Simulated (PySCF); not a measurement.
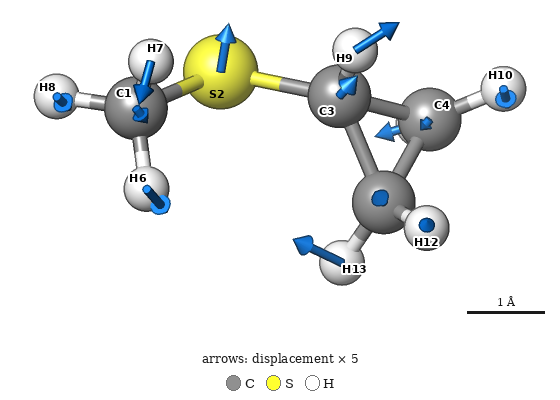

This is a relaxation of C4H8S. The starting structure is drawn; blue arrows show the displacements, 5 times their true length. The two geometries are superimposed by the best rigid fit.

The picture is a ball-and-stick view, seen at a tilt.

The start comes from MMFF94s.

Theory: PySCF 2.14.0, density-fitted response routines, PBE0-D3(BJ)/def2-SVP geometry optimisation, gas phase. 

What happened in the run?

Over 4 geometry steps the energy falls by 6.17 kJ/mol. The atom that moves furthest after the best rigid fit is an H atom (0.18 Å). By element the largest moves are H 0.18 Å, S 0.13 Å, C 0.08 Å. Among the contacts that change: C–S 1.738 → 1.781 Å, C–H 1.084 → 1.093 Å, C–C 1.501 → 1.497 Å. Among the angles between lasting bonds that change: S–C–H 109.5° → 107.0°, S–C–C 119.7° → 117.3°, C–C–H 119.2° → 117.1°.

Cost: the PBE0-D3(BJ)/def2-SVP geometry optimisation behind this (13 atoms in its input) needed 24 s of wall time on one thread of Arm Neoverse V1, with a peak memory of 0.47 GiB. The host was shared, so the time is rough.
